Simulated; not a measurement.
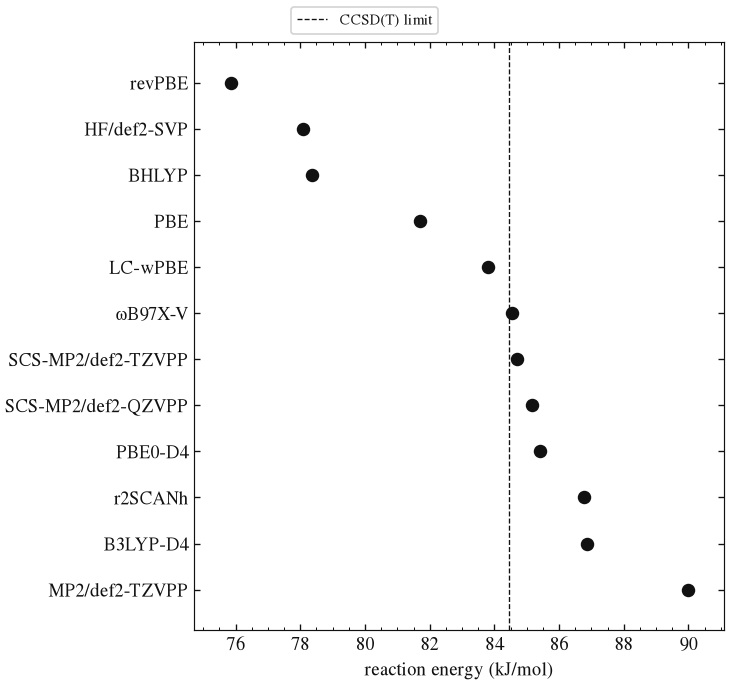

Electronic reaction energy of CH₆BNS (CB(N)S) + H₂ ([H][H]) → CH₅BS (CBS) + NH₃ (N) (SMILES in brackets) at several levels (functionals in def2-TZVPP unless a basis is named), isolated molecules at PBE0-D4 triple-zeta geometries, minima by their frequencies, no zero-point or thermal terms. The line is frozen-core CCSD(T) at the basis limit (MP2 extrapolated from triple and quadruple zeta, plus CCSD(T) less MP2 in a smaller set). No dispersion term is added to revPBE, BHLYP, PBE, LC-wPBE and r2SCANh. The distance of HF/def2-SVP, SCS-MP2/def2-TZVPP, SCS-MP2/def2-QZVPP and MP2/def2-TZVPP to the limit includes basis error.

> What do zero-point energy and temperature add?

Zero-point change 14.2 kJ/mol; at 298.15 K and 1 bar the CCSD(T) limit plus thermal terms gives an enthalpy of reaction of 96.4 and a free energy of 88.5 kJ/mol (harmonic PBE0-D4 modes, ideal gas).

> Give the values.

```tsv
level	kJ/mol	less CCSD(T) limit
revPBE	75.8	−8.6
HF/def2-SVP	78.1	−6.4
BHLYP	78.4	−6.1
PBE	81.7	−2.8
LC-wPBE	83.8	−0.7
ωB97X-V	84.6	0.1
SCS-MP2/def2-TZVPP	84.7	0.2
SCS-MP2/def2-QZVPP	85.2	0.7
PBE0-D4	85.4	1.0
r2SCANh	86.8	2.3
B3LYP-D4	86.9	2.4
MP2/def2-TZVPP	90.0	5.5
CCSD(T) limit	84.5	0.0
```
